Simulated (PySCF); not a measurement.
# Run report: C3H8O2SSi, excited-state calculation

System: C3H8O2SSi, SMILES COC(=S)CO[SiH3].
Method: TDDFT wB97X-D/def2-SVPD, vertical, IEF-PCM chloroform (non-equilibrium linear response), core orbitals frozen in the response (PySCF 2.14.0).

The geometry comes from this level: GFN2-xTB. It belongs to a series of runs on one base structure; here: solvent chloroform; wB97X-D/def2-SVPD; 1 states; grid level 4.

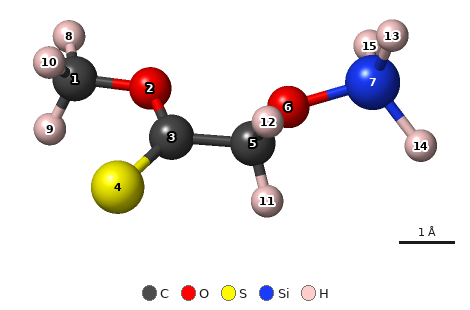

Figure 1. The structure (ball-and-stick view, seen at a tilt; atoms are numbered from 1 in the order of the input).

## Input file
```
{"job": {"kind": "uv", "xc": "wB97X-D", "basis": "def2-SVPD", "solvent": "chloroform", "nstates": 1, "ntriplets": 0, "tda": false, "grid": 4}, "charge": 0, "multiplicity": 1}
C     -2.745351    -0.160357     0.265728
O     -1.348773    -0.003038     0.105950
C     -0.765602    -0.647567    -0.880136
S     -1.529298    -1.633306    -1.929309
C      0.724361    -0.424367    -0.966759
O      1.130478     0.622514    -0.161221
Si     2.621035     1.021682     0.344832
H     -3.023107     0.445114     1.124788
H     -3.271773     0.177674    -0.630616
H     -2.994440    -1.210895     0.437557
H      0.981291    -0.233727    -2.017630
H      1.219440    -1.364334    -0.680523
H      3.229947    -0.089857     1.082363
H      3.492257     1.342406    -0.789301
H      2.275122     2.166049     1.166711
```

The first line tells a small driver script what to run in PySCF; the rest is the geometry in Å.

Hardware: 1 CPU thread, shared host.

Launch command:
```bash
OMP_NUM_THREADS=1 python <driver script> task.json out
```

## Log
```
coarse grid: 13640 points
cycle   1  E = -956.4967655607  dE =  1.059e+00  |g| = 8.455e-01  |ddm| = 5.324e+00
cycle   2  E = -956.4542921896  dE =  4.247e-02  |g| = 1.025e+00  |ddm| = 2.304e+00
cycle   3  E = -956.6523152244  dE = -1.980e-01  |g| = 5.611e-02  |ddm| = 1.231e+00
cycle   4  E = -956.6530828203  dE = -7.676e-04  |g| = 2.901e-02  |ddm| = 1.914e-01
cycle   5  E = -956.6532987580  dE = -2.159e-04  |g| = 1.159e-02  |ddm| = 6.390e-02
cycle   6  E = -956.6533342614  dE = -3.550e-05  |g| = 3.001e-03  |ddm| = 2.558e-02
cycle   7  E = -956.6533382629  dE = -4.001e-06  |g| = 1.231e-03  |ddm| = 9.157e-03
final grid: 325616 points
cycle   8  E = -956.7770813969  dE = -9.302e-05  |g| = 4.267e-03  |ddm| = 1.503e-01
cycle   9  E = -956.7770845516  dE = -3.155e-06  |g| = 3.490e-03  |ddm| = 2.042e-02
cycle  10  E = -956.7770871881  dE = -2.637e-06  |g| = 9.171e-04  |ddm| = 5.677e-03
cycle  11  E = -956.7770874301  dE = -2.420e-07  |g| = 4.014e-04  |ddm| = 2.144e-03
cycle  12  E = -956.7770874871  dE = -5.701e-08  |g| = 1.104e-04  |ddm| = 1.186e-03
cycle  13  E = -956.7770874942  dE = -7.036e-09  |g| = 5.025e-05  |ddm| = 3.929e-04
cycle  14  E = -956.7770874956  dE = -1.397e-09  |g| = 1.973e-05  |ddm| = 1.719e-04
cycle  15  E = -956.7770874958  dE = -1.990e-10  |g| = 4.770e-06  |ddm| = 6.542e-05
```

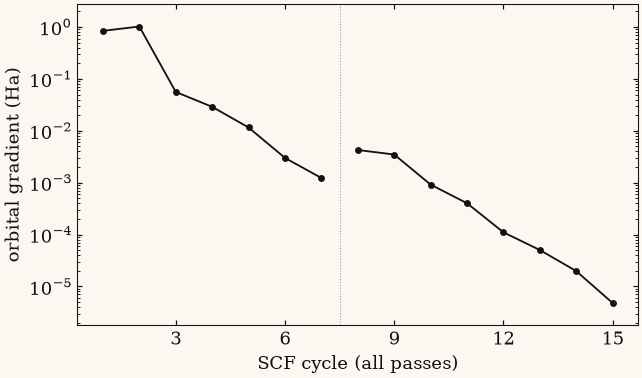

Figure 2. Convergence of the self-consistent field: orbital gradient against the SCF cycle. The dotted line marks the change from a coarse to the final integration grid. The first 7 cycles use a coarse grid, the final grid takes over at cycle 8, and the field converges after 15 cycles in all.

```
converged SCF energy = -956.7770874958

Static polarisability (au): isotropic 113.119, principal 90.297 116.400 132.660

Singlet excitations
state   eV       nm        f      main configurations
  1   3.6006    344.3   0.00015   H->L 0.99
```

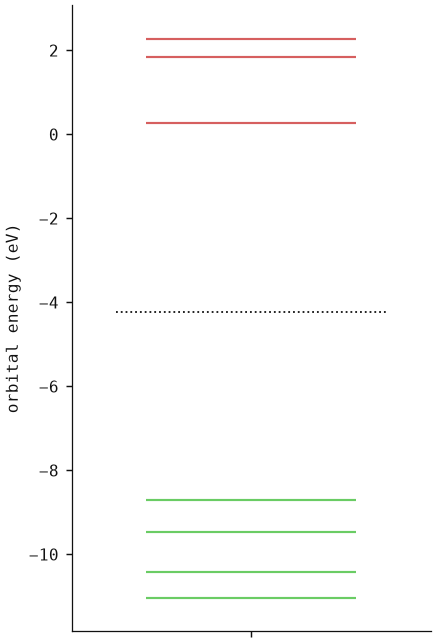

Figure 3. Orbital energies near the frontier; the dotted line parts filled from empty levels, and levels within 0.02 eV of each other stand side by side. Highest filled −8.71 eV, lowest empty 0.27 eV, 8.98 eV apart.

## Key numbers

| quantity | value |
| --- | --- |
| outcome | converged |
| total energy | −956.777087 hartree |
| HOMO | −8.71 eV |
| LUMO | 0.27 eV |
| dipole moment | 2.26 D |
| mean polarisability | 113.12 a.u. |
| lowest excitation | 3.60 eV |
| wall time | 86 s |
| peak memory | 0.99 GiB |

## Notes

Settings chosen away from the usual ones: solvent chloroform; wB97X-D/def2-SVPD; 1 states; grid level 4.

Hardware used: one thread of Arm Neoverse N1. The machine was shared with other jobs.
